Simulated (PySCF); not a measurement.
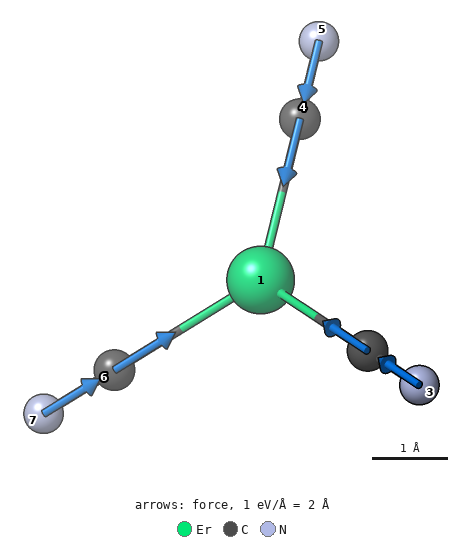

Starting geometry of ErC3N3 with the computed forces as blue arrows. Style: ball-and-stick. Shown at a tilt.

Theory: RKS PBE0, Er lcecp-1-SVP with ECP57, C def2-SVP, N def2-SVP; non-relativistic Hamiltonian with scalar-relativistic core potentials; density fitting (PySCF). Settings: symmetry kept (D3h).

What follows when this structure is relaxed?

It isn't relaxed: the largest force vector, on C atoms, is 0.52 eV/Å. The atoms end up moving mostly along the starting forces (cosine between the two patterns 1.00). The largest moves after the best rigid fit, 0.098 Å, are those of N atoms. Largest moves by element: N 0.098 Å, C 0.094 Å. Er stays in place. Some distances before and after: C–Er 2.415 → 2.321 Å. The energy falls by 0.150 eV in 5 geometry steps. Largest force component: 0.52 eV/Å at the start, 0.003 eV/Å at the end.

The PySCF run behind this (7 atoms in its input) needed 28 s on 2 threads of Arm Neoverse V1. The host was shared, so the time is rough.
